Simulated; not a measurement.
Consider C2H9NSi.

Input

```
crystal:
  periodic: [false, false, false]
  atoms:
    - {symbol: Si, position_ang: [-0.500925, 0.090615, 0.658890]}
    - {symbol: N, position_ang: [0.647967, -0.287735, -0.563439]}
    - {symbol: C, position_ang: [1.900909, -0.956806, -0.287607]}
    - {symbol: H, position_ang: [0.239816, 0.788696, 1.747629]}
    - {symbol: H, position_ang: [-1.145265, -1.105638, 1.291425]}
    - {symbol: C, position_ang: [-1.837789, 1.163893, -0.075474]}
    - {symbol: H, position_ang: [0.294594, -0.472649, -1.489266]}
    - {symbol: H, position_ang: [1.817040, -2.050392, -0.226244]}
    - {symbol: H, position_ang: [2.648265, -0.718097, -1.050095]}
    - {symbol: H, position_ang: [2.296827, -0.606009, 0.669118]}
    - {symbol: H, position_ang: [-1.419850, 2.086297, -0.483948]}
    - {symbol: H, position_ang: [-2.575707, 1.427425, 0.686268]}
    - {symbol: H, position_ang: [-2.365684, 0.640599, -0.877254]}
basis:
  gaussian: {orbitals: def2-TZVPP}
hamiltonian: {xc: pbe0, dispersion: d4}
output: {orbitals: {seedname: orbitals}}
```

Command:

```sh
dft run in.yaml --threads 4 --pin off --events-out ev --progress --plain --max-ram 9574MiB
```

The reactant side of a reaction path; geometry: PBE0-D4/def2-TZVP.

Computed with an electronic-structure code, RKS PBE0-D4/def2-TZVPP.

What can the converged electron density and electron localisation function tell about the bonding?

C–N (1.45 Å): ρ at the midpoint is about 1.9 e/Å³; the ELF peaks at about 0.90 between the atoms (a covalent bond).
Si–N (1.72 Å): ρ is about 1.1 e/Å³ halfway; the ELF peaks at about 0.90 between the atoms, as expected for a shared but strongly polarised pair.
C–Si (1.87 Å): ρ is about 0.98 e/Å³ halfway; the ELF peaks at about 0.95 between the atoms, as expected for a shared electron pair.
C–H (1.09 Å): ρ is about 1.9 e/Å³ halfway; the ELF climbs to about 1 towards the hydrogen, as it does in any bond to H: a covalent bond by its length.

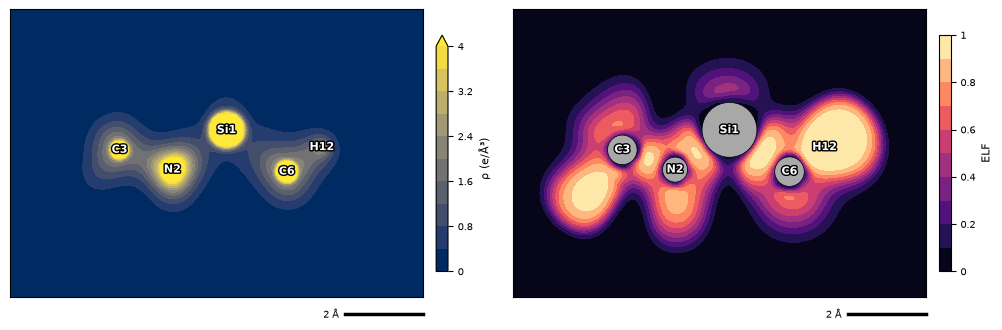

Computed electron density and electron localisation function on the plane of atoms N2, Si1 and C6, in this order. Grey discs cover the atomic cores in the ELF map. 

Cost: the PBE0-D4/def2-TZVPP run behind this (13 atoms in its input) took 2.8 s of wall time on 4 threads of Arm Neoverse V2. The host was shared with other jobs. The program was a development build.
